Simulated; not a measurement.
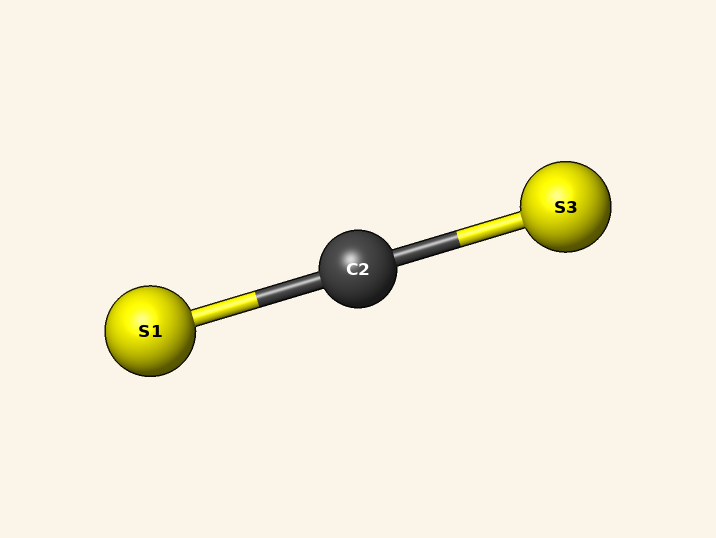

Numbered structure. The computed structure is the end point of a PBE0-D4/def2-TZVP optimisation. No frequency run is at hand to confirm it as a minimum.

Give the bond lengths.

```csv
bond,length (Å)
S1–C2,1.548
C2–S3,1.548
```

Timing: the PBE0-D4/def2-TZVP relaxation behind this (3 atoms in its input) took 2.7 s (wall time) on 4 threads of Arm Neoverse V2. The host was shared, so the time is rough. The program was a development build.
